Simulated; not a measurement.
# CH6Ge···CH5N: what the fields show

Input file:

```
crystal:
  periodic: [false, false, false]
  atoms:
    - { symbol: Ge, position_ang: [-0.598738, -0.315755, -1.723092] }
    - { symbol: H, position_ang: [0.886861, -0.618805, -1.804768] }
    - { symbol: H, position_ang: [-1.253746, -0.75987, -3.044146] }
    - { symbol: H, position_ang: [-0.808412, 1.199013, -1.582302] }
    - { symbol: C, position_ang: [-1.42959, -1.291588, -0.238345] }
    - { symbol: H, position_ang: [1.410507, -0.052563, -0.038136] }
    - { symbol: "N", position_ang: [1.544708, 0.846465, 0.392801] }
    - { symbol: C, position_ang: [1.044824, 0.951173, 1.742051] }
    - { symbol: H, position_ang: [-0.998101, -1.014764, 0.721892] }
    - { symbol: H, position_ang: [-1.295068, -2.364869, -0.380982] }
    - { symbol: H, position_ang: [-2.4999, -1.083521, -0.206945] }
    - { symbol: H, position_ang: [1.206893, 1.566273, -0.214369] }
    - { symbol: H, position_ang: [-0.049606, 0.939927, 1.83362] }
    - { symbol: H, position_ang: [1.436192, 0.12418, 2.338048] }
    - { symbol: H, position_ang: [1.403076, 1.874806, 2.204773] }
basis:
  gaussian: { orbitals: def2-SVP }
hamiltonian:
  xc: hf
relax:
  f_tol: 0.03
  max_steps: 50
output:
  orbitals: {}
```

Command:

```sh
dft run input.yaml --threads 2 --pin off --max-ram 3072MiB --backend cpu --events-out ev --progress --plain --runs-dir out
```

The fields are those of the run's last geometry, not of the input's.

Method: RHF/def2-SVP.

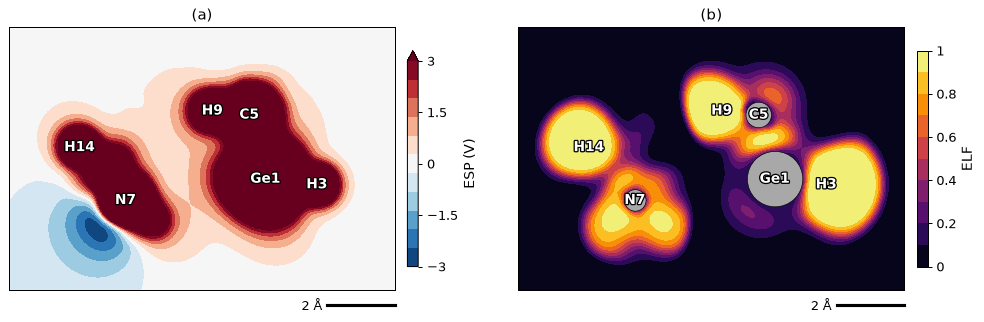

Figure 1. (a) electrostatic potential; (b) ELF on the plane of atoms H3, Ge1 and C5. Grey discs cover the atomic cores in the ELF map.

Q: Describe what can be read from this map.

A:
- The plane passes through Ge, H, C and N nuclei.
- C–Ge (1.96 Å): the ELF peaks at about 0.95 in the valence shell of C, 0.7 Å from its nucleus, and is about 0.75 at the midpoint.
- C–H (1.09 Å): the ELF climbs to about 1 towards the hydrogen, as it does in any bond to H; an ordinary covalent bond to hydrogen.
- Ge–H (1.54 Å): the ELF climbs to about 1 towards the hydrogen.
- The ELF also peaks beside N7, away from the bonds: lone-pair regions.
- Outside the dense part of the complex the potential is most negative (−2.8 V) near N7.

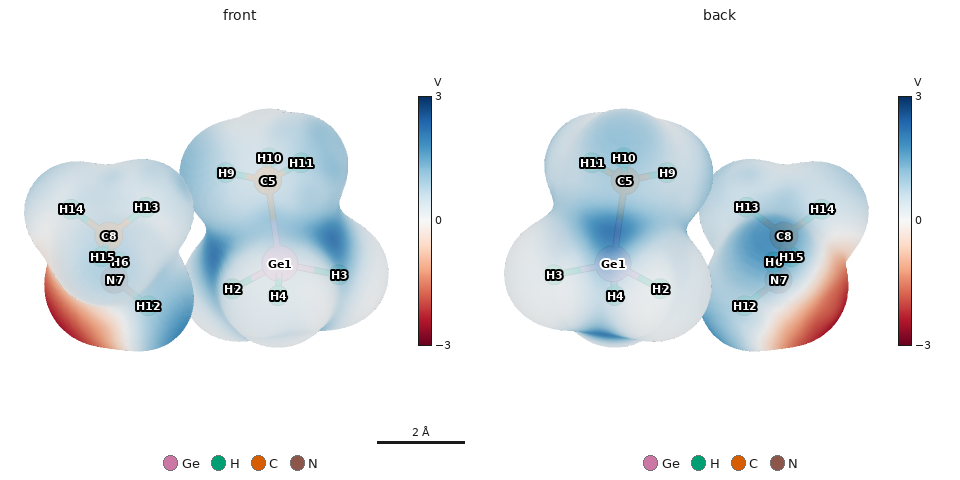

Figure 2. The electrostatic potential painted on the density surface at 0.004 e/bohr³, seen from the front and from behind; red is negative and blue positive.

Q: Where is the surface potential most negative and most positive?

A: The most negative region (about −2.4 V) lies over N7, the most positive (about +2.1 V) over Ge1. N7 is a likely acceptor of a hydrogen bond.

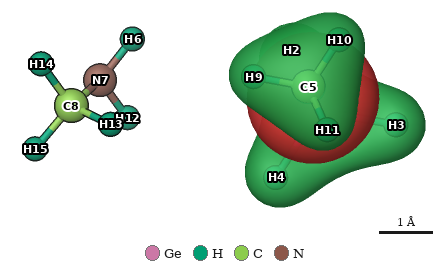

Figure 3. The HOMO−1 at ±0.1 Å⁻³ᐟ² (green and red are the two phases), seen from one side.

Q: Where does this orbital lie, and at what energy?

A: Its weight (Hirshfeld) is mainly on C5 (about 40 %) and Ge1 (about 30 %). Its energy is −12.09 eV.

A run of the calculation behind this (15 atoms in its input) took 48 s on 2 threads of Intel Xeon Platinum 8259CL (Skylake/Cascade Lake), with a peak memory of 0.33 GiB. The host was shared, and the program was a development build.
